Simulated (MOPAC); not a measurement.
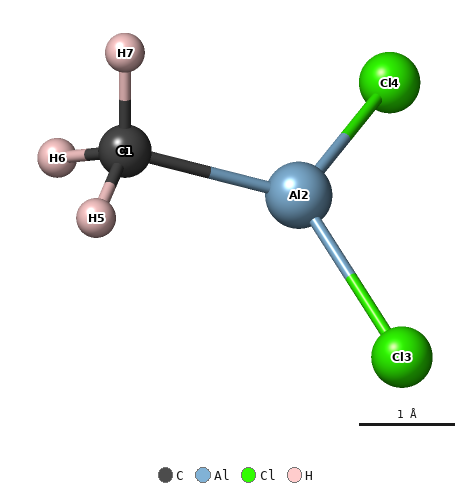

*The structure as given in the input (ball-and-stick view, seen at a tilt; atoms are numbered from 1 in the order of the input). Sticks mark near contacts.*

Bond lengths as drawn: Al–C 1.99 Å, Al–Cl 2.21 Å and C–H 1.11 Å.

## Run report: CH3AlCl2, property calculation

- system: CH3AlCl2
- method: PM7, closed shell, dispersion built in, COSMO solvent (MOPAC 23.2.5)

**Input file (job.mop)**
```
SUPER 1SCF PRTINT EPS=20 DISP VECTORS RSOLV=1.3 PM7 AUX(PRECISION=6) T=10M THREADS=1


C   0.93427 1 -0.06140 1 -0.04741 1
Al  2.92508 1 -0.06146 1 -0.04754 1
Cl  4.03670 1 -0.80072 1 -1.80921 1
Cl  4.03610 1  0.67791 1  1.71438 1
H   0.56503 1 -0.46618 1 -1.01201 1
H   0.56541 1  0.97644 1  0.08453 1
H   0.56541 1 -0.69430 1  0.78563 1
```

Hardware: 1 thread of Intel Xeon @ 2.50GHz (Skylake/Cascade Lake), 64 GiB of memory available, shared host.

Launched with:
```bash
obabel -:"[CH3][Al]([Cl])[Cl]" --gen3d -omop -xk "SUPER 1SCF PRTINT EPS=20 DISP VECTORS RSOLV=1.3 PM7 AUX(PRECISION=6) T=10M THREADS=1" -O job.mop
mopac job.mop
```

**Output**
```
MOPAC v23.2.5
PM7 CALCULATION RESULTS

 *  PM7        - The PM7 Hamiltonian to be used
 *  EPS=20     - USE COSMO IMPLICIT SOLVATION MODEL
 *  RSOLV=  1.300
 *  1SCF       - DO 1 SCF AND THEN STOP
 *  THREADS=1  - MULTI-THREADING NOT USED
 *  PRTINT     - INTERATOMIC DISTANCES TO BE PRINTED
 *  AUX        - OUTPUT AUXILIARY INFORMATION
 *  VECTORS    - FINAL EIGENVECTORS TO BE PRINTED
 *  DISP       - PRINT DISPERSION AND HYDROGEN BOND ENERGIES
 *  SUPER      - PRINT SUPERDELOCALIZABILITIES
SUPER 1SCF PRTINT EPS=20 DISP VECTORS RSOLV=1.3 PM7 AUX(PRECISION=6) T=10M THREADS=1

   ATOM   CHEMICAL          X               Y               Z
  NUMBER   SYMBOL      (ANGSTROMS)     (ANGSTROMS)     (ANGSTROMS)

     1       C          0.93427000  *  -0.06140000  *  -0.04741000  *
     2      Al          2.92508000  *  -0.06146000  *  -0.04754000  *
     3      Cl          4.03670000  *  -0.80072000  *  -1.80921000  *
     4      Cl          4.03610000  *   0.67791000  *   1.71438000  *
     5       H          0.56503000  *  -0.46618000  *  -1.01201000  *
     6       H          0.56541000  *   0.97644000  *   0.08453000  *
     7       H          0.56541000  *  -0.69430000  *   0.78563000  *

          CARTESIAN COORDINATES

    NO.       ATOM           X           Y           Z

     1         C          0.9343     -0.0614     -0.0474
     2        Al          2.9251     -0.0615     -0.0475
     3        Cl          4.0367     -0.8007     -1.8092
     4        Cl          4.0361      0.6779      1.7144
     5         H          0.5650     -0.4662     -1.0120
     6         H          0.5654      0.9764      0.0845
     7         H          0.5654     -0.6943      0.7856

           Empirical Formula: C H3 Al Cl2  =     7 atoms

      MOLECULAR POINT GROUP   :   Cs

      RHF CALCULATION, NO. OF DOUBLY OCCUPIED LEVELS = 12

            INTERATOMIC DISTANCES

                  C  1      Al  2      Cl  3      Cl  4       H  5       H  6
 ------------------------------------------------------------------------------
     C    1   0.000000
    Al    2   1.990810   0.000000
    Cl    3   3.643570   2.210359   0.000000
    Cl    4   3.643053   2.210293   3.821261   0.000000
     H    5   1.109341   2.581441   3.577700   4.559657   0.000000
     H    6   1.109314   2.581225   4.335251   3.845936   1.812058   0.000000
     H    7   1.109313   2.581221   4.335248   3.845936   1.812056   1.811881

                  H  7
 ------------------
     H    7   0.000000

 ALL CONVERGERS ARE NOW FORCED ON
 SHIFT=10, PULAY ON, CAMP-KING ON
 AND ITERATION COUNTER RESET

 -------------------------------------------------------------------------------
 SUPER 1SCF PRTINT EPS=20 DISP VECTORS RSOLV=1.3 PM7 AUX(PRECISION=6) T=10M THREADS=1

     1SCF WAS SPECIFIED, SO BFGS WAS NOT USED
     SCF FIELD WAS ACHIEVED

                              PM7 CALCULATION

          FINAL HEAT OF FORMATION =        -76.48600 KCAL/MOL =    -320.01744 KJ/MOL

          TOTAL ENERGY            =     -17640.10689 KCAL/MOL = ELECTRONIC ENERGY + CORE-CORE REPULSION + SOLVATION ENERGY
          ENERGY OF ATOMS         =      17564.19913 KCAL/MOL
                              SUM =        -75.90776 KCAL/MOL
          DISPERSION ENERGY       =         -0.57824 KCAL/MOL
                              SUM =        -76.48600 KCAL/MOL = FINAL HEAT OF FORMATION

          VAN DER WAALS AREA      =        134.54 SQUARE ANGSTROMS

          TOTAL ENERGY            =       -764.94743 EV
          ELECTRONIC ENERGY       =       -589.56653 EV
          CORE-CORE REPULSION     =       -175.38091 EV

          DIELECTRIC ENERGY       =         -0.28689 EV
          COSMO AREA              =        134.54 SQUARE ANGSTROMS
          COSMO VOLUME            =        124.64 CUBIC ANGSTROMS

          IONIZATION POTENTIAL    =         11.365267 EV
          HOMO LUMO ENERGIES (EV) =        -11.365 -0.515
          NO. OF FILLED LEVELS    =         12
          MOLECULAR WEIGHT        =        112.9222         POINT GROUP:  Cs

          MOLECULAR DIMENSIONS (Angstroms)

            Atom       Atom       Distance
            H     5   Cl     4     4.55966
           Cl     3    H     6     4.20258
            H     6    H     7     1.76928

          SCF CALCULATIONS        =          2

          WALL-CLOCK TIME         =      0.672 SECONDS
          COMPUTATION TIME        =      0.672 SECONDS

   ATOM   CHEMICAL          X               Y               Z
  NUMBER   SYMBOL      (ANGSTROMS)     (ANGSTROMS)     (ANGSTROMS)

     1       C          0.93427000  *  -0.06140000  *  -0.04741000  *
     2      Al          2.92508000  *  -0.06146000  *  -0.04754000  *
     3      Cl          4.03670000  *  -0.80072000  *  -1.80921000  *
     4      Cl          4.03610000  *   0.67791000  *   1.71438000  *
     5       H          0.56503000  *  -0.46618000  *  -1.01201000  *
     6       H          0.56541000  *   0.97644000  *   0.08453000  *
     7       H          0.56541000  *  -0.69430000  *   0.78563000  *

                             CARTESIAN COORDINATES

   1    C        0.934270000    -0.061400000    -0.047410000
   2   Al        2.925080000    -0.061460000    -0.047540000
   3   Cl        4.036700000    -0.800720000    -1.809210000
   4   Cl        4.036100000     0.677910000     1.714380000
   5    H        0.565030000    -0.466180000    -1.012010000
   6    H        0.565410000     0.976440000     0.084530000
   7    H        0.565410000    -0.694300000     0.785630000

            INTERATOMIC DISTANCES

                  C  1      Al  2      Cl  3      Cl  4       H  5       H  6
 ------------------------------------------------------------------------------
     C    1   0.000000
    Al    2   1.990810   0.000000
    Cl    3   3.643570   2.210359   0.000000
    Cl    4   3.643053   2.210293   3.821261   0.000000
     H    5   1.109341   2.581441   3.577700   4.559657   0.000000
     H    6   1.109314   2.581225   4.335251   3.845936   1.812058   0.000000
     H    7   1.109313   2.581221   4.335248   3.845936   1.812056   1.811881

                  H  7
 ------------------
     H    7   0.000000

           Empirical Formula: C H3 Al Cl2  =     7 atoms

      MOLECULAR POINT GROUP   :   Cs

                EIGENVECTORS

   Root No.       4         5         6         7         8         9        10        11

                 4 a'      1 a"      5 a'      6 a'      7 a'      2 a"      3 a"      8 a'

               -14.426   -13.992   -13.969   -13.561   -12.600   -12.199   -12.122   -11.428

  S   C    1   -0.0028    0.0004   -0.0061   -0.0491    0.0167   -0.0000    0.0000   -0.0099
  Px  C    1    0.0044   -0.0007    0.0157    0.1740    0.1178   -0.0002    0.0056   -0.1339
  Py  C    1    0.1814    0.6840    0.2503   -0.0334   -0.0041    0.0151    0.0275    0.0855
  Pz  C    1    0.4334   -0.3214    0.4815   -0.0768   -0.0099   -0.0054   -0.0115    0.2036
  S  Al    2   -0.0099    0.0011   -0.0259   -0.2385    0.0530   -0.0001    0.0031   -0.0313
  Px Al    2   -0.0065    0.0010   -0.0216   -0.2431    0.2099   -0.0001   -0.0027    0.0497
  Py Al    2   -0.0700    0.1363    0.1686   -0.0163   -0.0015    0.2673    0.0154   -0.0269
  Pz Al    2   -0.1668   -0.0839    0.3790   -0.0376   -0.0046   -0.1126   -0.0065   -0.0631
  x2 Al    2   -0.0033   -0.0066   -0.0047   -0.0118    0.1407   -0.0027    0.0714   -0.0321
  xz Al    2   -0.2599    0.0760   -0.0151    0.0146    0.0027   -0.0428    0.0013    0.0429
  z2 Al    2   -0.0117   -0.0108   -0.0247   -0.1573   -0.1332   -0.0043    0.1217    0.0073
  yz Al    2   -0.0120    0.0148   -0.0223   -0.1423   -0.0468    0.0050   -0.1389   -0.0100
  xy Al    2   -0.1090   -0.1783   -0.0188    0.0064    0.0013    0.1018   -0.0031    0.0178
  S  Cl    3   -0.1436   -0.0057    0.0976    0.1153    0.0011   -0.0003    0.0000    0.0045
  Px Cl    3   -0.1174   -0.0204    0.3544    0.3350    0.5351   -0.0011   -0.0005   -0.5518
  Py Cl    3    0.1753   -0.0472   -0.1214   -0.1896    0.1534    0.5969    0.6572   -0.1385
  Pz Cl    3    0.4190    0.0389   -0.2794   -0.4466    0.3608   -0.2517   -0.2782   -0.3295
  x2 Cl    3   -0.0076    0.0022   -0.0051   -0.0041   -0.0044   -0.0034   -0.0024    0.0009
  xz Cl    3   -0.0002    0.0012    0.0029    0.0028    0.0081    0.0004    0.0034   -0.0004
  z2 Cl    3    0.0050    0.0030    0.0038    0.0007    0.0096   -0.0059   -0.0042   -0.0007
  yz Cl    3    0.0006   -0.0037    0.0003   -0.0016    0.0063    0.0067    0.0047   -0.0001
  xy Cl    3   -0.0001   -0.0033    0.0010    0.0013    0.0034   -0.0010   -0.0080   -0.0002
  S  Cl    4    0.1588    0.0041   -0.0654    0.1206    0.0009    0.0004    0.0001   -0.0048
  Px Cl    4    0.1584    0.0156   -0.2567    0.4012    0.5475    0.0003   -0.0005    0.5845
  Py Cl    4    0.1899   -0.0081   -0.0796    0.1932   -0.1541    0.6409   -0.6176   -0.1307
  Pz Cl    4    0.4536    0.0173   -0.1874    0.4555   -0.3658   -0.2690    0.2616   -0.3066
  x2 Cl    4    0.0063   -0.0016    0.0029   -0.0057   -0.0046    0.0036   -0.0023   -0.0019
  xz Cl    4   -0.0005    0.0021    0.0021   -0.0034   -0.0082    0.0007   -0.0032    0.0008
  z2 Cl    4   -0.0044   -0.0023   -0.0029    0.0019    0.0098    0.0062   -0.0040   -0.0000
  yz Cl    4   -0.0008    0.0028   -0.0007   -0.0014    0.0063   -0.0070    0.0044   -0.0010
  xy Cl    4   -0.0002   -0.0053    0.0005   -0.0015   -0.0034   -0.0015    0.0075    0.0003
  S   H    5   -0.3004    0.0212   -0.3615   -0.0146   -0.0155   -0.0006   -0.0014   -0.1242
  S   H    6    0.1470    0.4139    0.1963   -0.0893   -0.0227    0.0136    0.0109    0.1032
  S   H    7    0.1474   -0.4342    0.1464   -0.0882   -0.0227   -0.0129   -0.0136    0.1031

   Root No.      12        13        14        15        16        17        18        19

                 9 a'      4 a"     10 a'     11 a'     12 a'      5 a"     13 a'     14 a'

               -11.365    -0.515     0.197     0.628     1.971     6.072     6.142     7.584

  S   C    1    0.0605    0.0002    0.0363    0.0005    0.1611   -0.0008    0.0057    0.6117
  Px  C    1    0.8143   -0.0001   -0.0219   -0.0003    0.3429    0.0005   -0.0051   -0.2858
  Py  C    1    0.0169   -0.1040   -0.0010   -0.0442   -0.0005    0.5511    0.2483   -0.0018
  Pz  C    1    0.0407    0.0441   -0.0048   -0.1045   -0.0007   -0.2444    0.5612   -0.0057
  S  Al    2    0.2090    0.0052    0.8673    0.0071   -0.3548   -0.0007    0.0025   -0.0663
  Px Al    2   -0.2975    0.0021    0.3406    0.0040    0.7747   -0.0001    0.0035    0.0514
  Py Al    2   -0.0034    0.8683   -0.0087    0.3406   -0.0004   -0.0171   -0.0159    0.0001
  Pz Al    2   -0.0078   -0.3674   -0.0054    0.8031   -0.0007    0.0080   -0.0368    0.0002
  x2 Al    2    0.1837    0.0007   -0.0466    0.0011    0.1959    0.0154    0.0166    0.0662
  xz Al    2    0.0050   -0.0108    0.0014   -0.0772    0.0001    0.0450   -0.0720    0.0006
  z2 Al    2   -0.0455    0.0014   -0.0448    0.0011   -0.1233    0.0267    0.0211   -0.0292
  yz Al    2    0.0536   -0.0024   -0.0712    0.0014   -0.0052   -0.0312    0.0257    0.0092
  xy Al    2    0.0021    0.0268    0.0003   -0.0322    0.0001   -0.1032   -0.0326    0.0001
  S  Cl    3    0.0011   -0.0002   -0.0107    0.0524   -0.0229    0.0003   -0.0166   -0.0006
  Px Cl    3   -0.2336    0.0013    0.0645   -0.2264   -0.1100   -0.0004    0.0208   -0.0168
  Py Cl    3    0.0078   -0.1896   -0.0935    0.0786   -0.0521    0.0069   -0.0165   -0.0019
  Pz Cl    3    0.0314    0.0768   -0.2187    0.1881   -0.1265   -0.0019   -0.0396   -0.0050
  x2 Cl    3    0.0024   -0.0016   -0.0050   -0.0023    0.0007    0.0011    0.0003    0.0004
  xz Cl    3    0.0032    0.0007    0.0115    0.0033   -0.0006    0.0013    0.0003   -0.0002
  z2 Cl    3    0.0022   -0.0028   -0.0071    0.0002    0.0109    0.0019    0.0008    0.0032
  yz Cl    3    0.0031    0.0030   -0.0085   -0.0010    0.0098   -0.0022    0.0008    0.0029
  xy Cl    3    0.0014   -0.0016    0.0046    0.0014   -0.0001   -0.0031    0.0001   -0.0000
  S  Cl    4   -0.0001    0.0001   -0.0098   -0.0536   -0.0227   -0.0002    0.0082   -0.0009
  Px Cl    4   -0.0519   -0.0005    0.0601    0.2303   -0.1108    0.0000   -0.0030   -0.0162
  Py Cl    4   -0.0509   -0.1856    0.0943    0.0812    0.0520    0.0252   -0.0097    0.0021
  Pz Cl    4   -0.1329    0.0787    0.2148    0.1943    0.1260   -0.0101   -0.0244    0.0055
  x2 Cl    4    0.0022    0.0015   -0.0051    0.0026    0.0007   -0.0023    0.0032    0.0007
  xz Cl    4   -0.0031    0.0005   -0.0116    0.0031    0.0006   -0.0006    0.0001    0.0000
  z2 Cl    4    0.0022    0.0026   -0.0071   -0.0005    0.0109   -0.0039   -0.0022    0.0031
  yz Cl    4    0.0030   -0.0030   -0.0085    0.0009    0.0098    0.0045   -0.0002    0.0030
  xy Cl    4   -0.0013   -0.0013   -0.0046    0.0013    0.0001    0.0014    0.0001   -0.0000
  S   H    5   -0.1910   -0.0005   -0.0136    0.1240    0.0671   -0.0120    0.6336   -0.4282
  S   H    6   -0.1506   -0.0859   -0.0088   -0.0625    0.0684   -0.5502   -0.3343   -0.4176
  S   H    7   -0.1505    0.0863   -0.0096   -0.0620    0.0682    0.5638   -0.3123   -0.4163

           SUPERDELOCALIZABILITIES

 Mulliken electronegativity:        5.940284
 Parr & Pople absolute hardness:    5.424983
 Schuurmann MO shift alpha:        -5.940284

 Ehomo:                           -11.365267
 Elumo:                            -0.515302

  a   n        Dn(r)        De(r)   q(r) - Z(r)

  C   1    -0.257195    -0.608995    -4.787512
 Al   2    -1.477037    -0.287460    -2.261743
 Cl   3    -0.532363    -1.008607    -8.094343
 Cl   4    -0.279551    -0.928500    -7.416922

 Total:    -2.546146    -2.833563

  a   n        piS(r)

  C   1    -0.171868
 Al   2    -0.207706
 Cl   3    -0.076206
 Cl   4    -0.076322

 Total:    -0.532102

  a   n       homo-1         homo         lumo       lumo+1

  C   1     6.678008    66.860713     1.274779     0.181838
 Al   2     1.148820    17.099140    88.987978    87.760004
 Cl   3    43.561084     9.433355     4.271668     7.012187
 Cl   4    43.258718     5.563285     4.261078     6.115277

              NET ATOMIC CHARGES AND DIPOLE CONTRIBUTIONS

  ATOM NO.   TYPE          CHARGE      No. of ELECS.   s-Pop       p-Pop       d-Pop
    1          C          -0.788454        4.7885     1.04343     3.74502
    2         Al           0.742296        2.2577     0.22571     1.23696     0.79504
    3         Cl          -0.299876        7.2999     1.96482     5.33354     0.00151
    4         Cl          -0.298596        7.2986     1.96487     5.33224     0.00148
    5          H           0.215081        0.7849     0.78492
    6          H           0.214905        0.7851     0.78509
    7          H           0.214643        0.7854     0.78536
 DIPOLE           X         Y         Z       TOTAL
 POINT-CHG.    -2.962     0.005     0.009     2.962
 HYBRID        -0.043    -0.008    -0.014     0.046
 SUM           -3.005    -0.003    -0.005     3.005

          ATOMIC ORBITAL ELECTRON POPULATIONS

     Atom    s        px        py        pz      x^2-y^2     xz        z^2       yz        xy
    1  C   1.04343   1.45173   1.14682   1.14646
    2 Al   0.22571   0.54434   0.25638   0.43623   0.19389   0.20585   0.16512   0.11199   0.11818
    3 Cl   1.96482   1.80542   1.83387   1.69425   0.00040   0.00022   0.00041   0.00030   0.00018
    4 Cl   1.96487   1.80317   1.83529   1.69378   0.00036   0.00022   0.00039   0.00029   0.00021
    5  H   0.78492
    6  H   0.78509
    7  H   0.78536

 *                    *
 * JOB ENDED NORMALLY *
 *                    *

 TOTAL JOB TIME:             0.67 SECONDS

 == MOPAC DONE ==
```

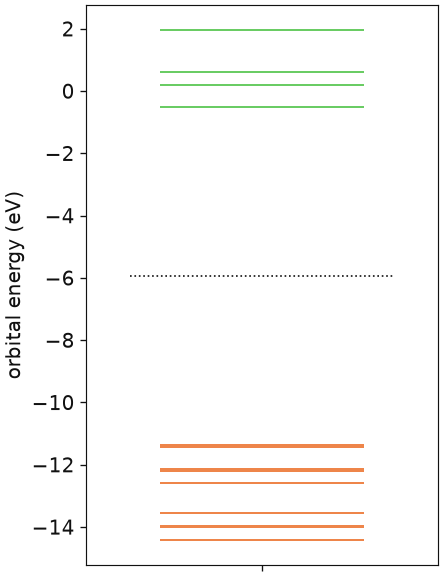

*Orbital energies near the frontier; the dotted line parts filled from empty levels, and levels within 0.02 eV of each other stand side by side.*

Highest filled −11.37 eV, lowest empty −0.52 eV, 10.85 eV apart.

**Results in brief**

- outcome: converged
- total energy: −28.111300 hartree
- dispersion energy: −0.000921 hartree
- heat of formation: −76.49 kcal/mol
- basis functions: 34
- HOMO: −11.37 eV
- LUMO: −0.52 eV
- dipole moment: 3.01 D
- wall time: 0.7 s
- peak memory: 0.07 GiB

**Remarks**

Settings chosen away from the usual ones: eps; rsolv. MOPAC's energies along a path are heats of formation.
